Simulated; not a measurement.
# Single-point calculation, with input and output: CdAg

- system: CdAg (2 atoms in the cell)
- method: DFT, PBEsol, all-electron LAPW

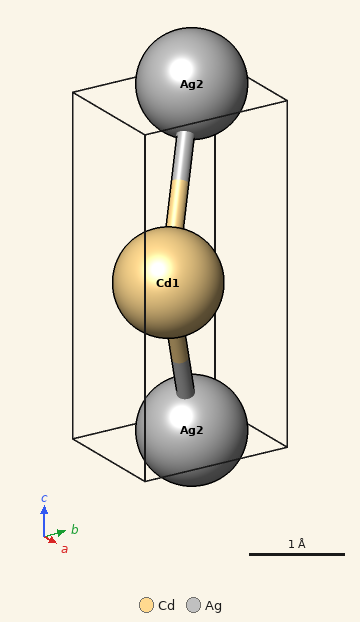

*The input geometry (ball-and-stick view of the reduced cell, seen slightly off an axis; atoms are numbered from 1 in the order of the input).*

The input
```yaml
crystal:
  lattice:
    - [3.7290666496, 0.0, 0.0]
    - [0.0, 1.1490241377, 1.9913869654]
    - [0.0, -1.1490241377, 1.9913869654]
  atoms:
    - { symbol: Cd, position: [0.5, 0.6665541508, 0.6665541508] }
    - { symbol: Ag, position: [0.0, 0.3334458492, 0.3334458492] }
kpoints:
  mp_grid: { grid: [8, 14, 14] }
  band_path:
    path:
      - [0.0, 0.0, 0.0]
      - [0.0, 0.5, 0.5]
      - [0.0, 0.6667686397, 0.3332313603]
      - [0.0, 0.3332313603, -0.3332313603]
      - [0.0, 0.0, 0.0]
      - [0.5, 0.0, 0.0]
      - [0.5, 0.3332313603, -0.3332313603]
      - [0.5, 0.6667686397, 0.3332313603]
      - [0.5, 0.5, 0.5]
    npoints: 6
scf:
  max_iter: 60
hamiltonian:
  xc: pbesol
  pseudopotentials: { kind: all_electron, lapw: { basis_error: 0.001 } }
output:
  forces: true
  stress: true
  eigenvalues: true
  populations: true
```

Run on 1 thread of INTEL XEON PLATINUM @ 2.10GHz (Emerald Rapids), 24 GiB of memory available, shared host.

Run as:
```bash
dft run input.yaml --threads 1 --pin off --max-ram 2048MiB --backend cpu --events-out ev --progress --plain --runs-dir out
```

Output
```
Error: YAML parse error: `scf.occupations.method` is required: fixed only where the cell keeps a band gap throughout the run, explicit beside scf.occupations.values (under evaluate: without them), else a smearing such as fermi_dirac (scf.occupations.width is optional; its entry in the input reference gives the default)
```

Outcome

| quantity | value |
| --- | --- |
| outcome | refused by the program |
| space group (tolerance 0.01 Å) | P-6m2 (187) |

A setting was made wrong on purpose: no occupation method (`scf.occupations`). The program refused the input: “YAML parse error: `scf.occupations.method` is required: fixed only where the cell keeps a band gap throughout the run, explicit beside scf.occupations.values (under evaluate: without them), else a smearing such as fermi_dirac (scf.occupations.width is optional; its entry in the input reference gives the default)”

Time and hardware: the run behind this (2 atoms in its input) lasted 0.02 s of wall time on one thread of Intel Xeon Platinum 8581C (Emerald Rapids). The machine was shared, so the time is rough. The program was a development build.
